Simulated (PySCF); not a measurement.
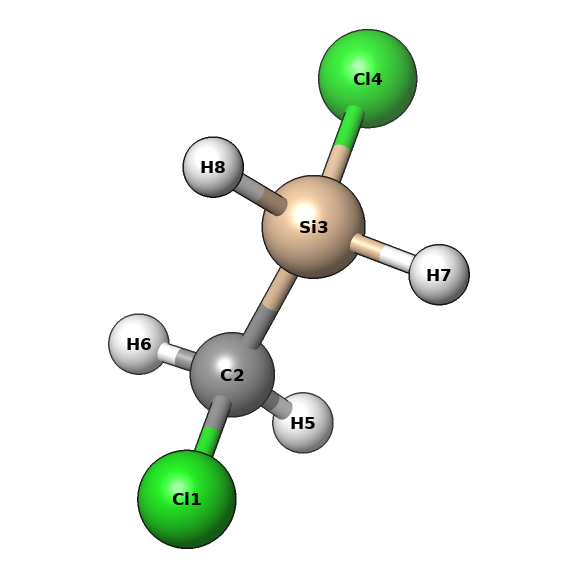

Computed geometry: PBE0-D3(BJ)/def2-SVP optimisation. No frequency run is at hand to confirm it as a minimum.

Question: What is the geometry at Si3?

Answer: Si3 has 4 neighbours (C2 at 1.88, Cl4 at 2.07, H7 at 1.49, H8 at 1.49 Å); the arrangement is tetrahedral.

Question: How are the neighbours of atom 2 arranged?

Answer: C2 has 4 neighbours (Cl1 at 1.79, Si3 at 1.88, H5 at 1.10, H6 at 1.10 Å); the arrangement is tetrahedral.

Question: What is the dihedral angle Cl1–C2–Si3–Cl4?

Answer: 180° in size, that is anti.

The PBE0-D3(BJ)/def2-SVP geometry optimisation behind this (8 atoms in its input) took 13 s of wall time on one thread of Arm Neoverse V2, with a peak memory of 0.37 GiB. The host was shared with other jobs.
